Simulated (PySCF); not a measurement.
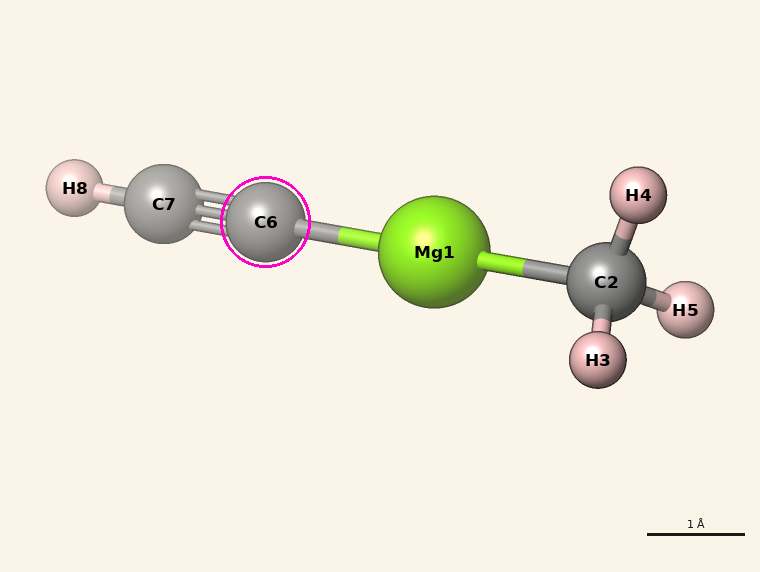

Orthographic view. Atoms fade into the background with distance from the viewer. Computed geometry: PBE0-D3(BJ)/def2-SVP optimisation. No frequency run is at hand to confirm it as a minimum.

Name the neighbours of the circled atom.

The circled atom is C6; it is bonded to Mg1, C7.

Which atom is farthest from the viewer?

H8, 2.1 Å behind the mean position.

What is the shortest path along bonds from the circled atom to H5?

C6–Mg1–C2–H5, 3 bonds; through space the two are 4.65 Å apart.

Of C2 and H5, which is nearer the viewer?

C2; the bond to H5 points away from the viewer, so it looks shorter than its 1.10 Å.

Time and hardware: the PBE0-D3(BJ)/def2-SVP geometry optimisation behind this (8 atoms in its input) took 18 s (wall time) on one thread (processor not recorded).
